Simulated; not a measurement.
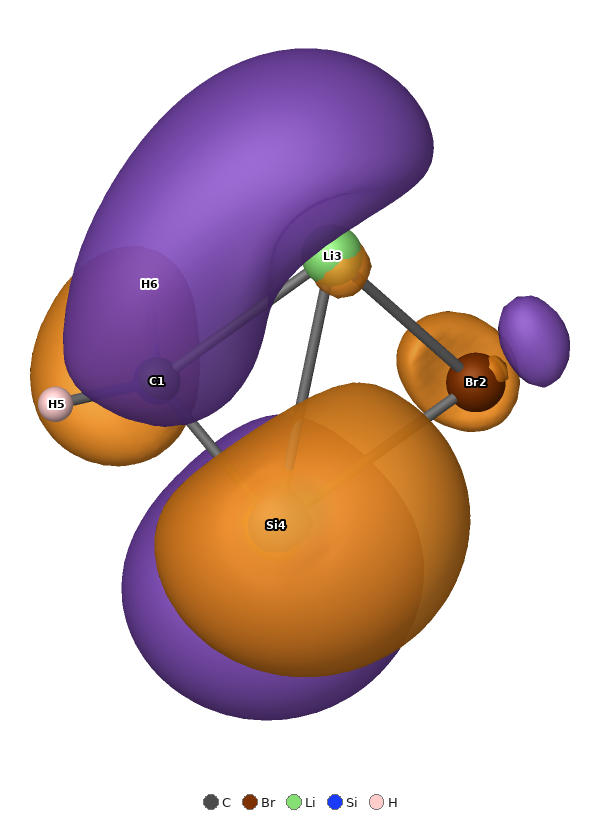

The picture shows: CH2BrLiSi. The LUMO at ±0.08 Å⁻³ᐟ² (orange and purple are the two phases), seen at a tilt.

Geometry: r2SCAN-D4/def2-SVP.

Theory: isolated molecule in a Gaussian basis; Kohn-Sham density functional theory, functional PBE0.

Input

```
crystal:
  periodic: [false, false, false]
  atoms:
    - {symbol: C, position_ang: [-2.218682, 1.777359, 2.566539]}
    - {symbol: Br, position_ang: [-0.149841, 3.302763, 0.663158]}
    - {symbol: Li, position_ang: [-2.289835, 3.655737, 1.641573]}
    - {symbol: Si, position_ang: [-0.489426, 2.077765, 2.825304]}
    - {symbol: H, position_ang: [-2.750240, 1.318989, 3.415337]}
    - {symbol: H, position_ang: [-2.783951, 1.644342, 1.622728]}
basis:
  gaussian:
    orbitals: def2-TZVPD
output:
  forces: true
  orbitals: {seedname: orbitals}
hamiltonian:
  xc: pbe0
```

Command:

```sh
dft run input.yaml --threads 1 --pin off --max-ram 2610MiB --events-out events.jsonl --progress --plain --runs-dir runs
```

**Where does this orbital lie, and at what energy?**

By Hirshfeld shares it lies mainly on Si4 (about 50 %), Li3 (about 25 %), C1 (about 15 %) and Br2 (about 5 %). Its energy is −1.30 eV.

Cost: the run behind this (6 atoms in its input) needed 25 s (wall time) on one thread of Intel Xeon at 2.5 GHz (Skylake/Cascade Lake). The host was shared with other jobs. The program was a development build.
